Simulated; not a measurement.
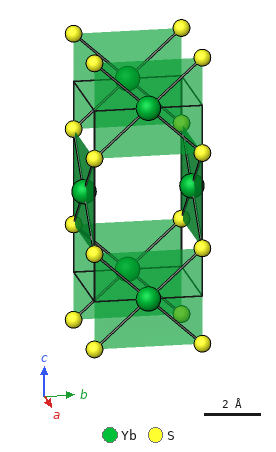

This is the input geometry for a relaxation of solid YbS (built on the PtS type). The picture is a polyhedral view of the cell of the calculation, seen slightly off an axis.

Case: volume × 0.980.

Computed with DFT PBEsol, scalar-relativistic, plane waves, PAW.

Input
```yaml
crystal:
  lattice:
    - [3.9536580942, 0.0, 0.0]
    - [0.0, 3.9536580942, 0.0]
    - [0.0, 0.0, 7.134160132]
  atoms:
    - { symbol: Yb, position: [0.0, 0.5, 0.0] }
    - { symbol: Yb, position: [0.5, 0.0, 0.5] }
    - { symbol: S, position: [0.0, 0.0, 0.25] }
    - { symbol: S, position: [0.0, 0.0, 0.75] }
basis:
  ecutwfc: 420
  ecutrho_ratio: 4
kpoints:
  mp_grid: { grid: [8, 8, 6] }
hamiltonian:
  xc: pbesol
scf:
  occupations: { method: gaussian, width: 0.05 }
output:
  forces: true
  stress: true
  eigenvalues: true
relax:
  f_tol: 0.01
  max_steps: 40
  cell: { stress_tol: 0.1, fix: [volume] }
```

Run as
```bash
dft run input.yaml --threads 4 --pin off --max-ram 4096MiB --backend cpu --events-out ev --progress --plain --runs-dir out
```

### What does the optimiser find from here?

No atom moves by more than 0.005 Å relative to the cell. The drawn cell changes at constant volume: a = b 3.954 → 3.945 Å (−0.2 %), c 7.134 → 7.167 Å (+0.5 %). The space group stays P4_2/mmc (No. 131). Over 2 accepted moves (3 points after the start) the energy falls by 0.7 meV per cell of the calculation. All forces vanish by symmetry, so only the cell relaxes. The pressure goes from 0.97 to 0.87 GPa. The SCF was repeated once at an unchanged geometry on a basis and grid sized afresh for the cell, which shifted the energy by less than 0.05 meV per cell of the calculation at most.

Final geometry:

```xyz
4
Lattice="3.9447 0.0000 0.0000 0.0000 3.9447 0.0000 0.0000 0.0000 7.1665" Properties=species:S:1:pos:R:3 pbc="T T T"
Yb    3.9447    1.9724    7.1665
Yb    1.9724    3.9447    3.5833
S     3.9447    3.9447    1.7916
S     3.9447    3.9447    5.3749
```

Limits of the set-up: 4f states are treated without a Hubbard U.

The PBEsol fixed-volume relaxation behind this (4 atoms in its input) took 33 s of wall time on 4 threads of Arm Neoverse N1, with a peak memory of 0.55 GiB. The host was shared with other jobs. The program was a development build.
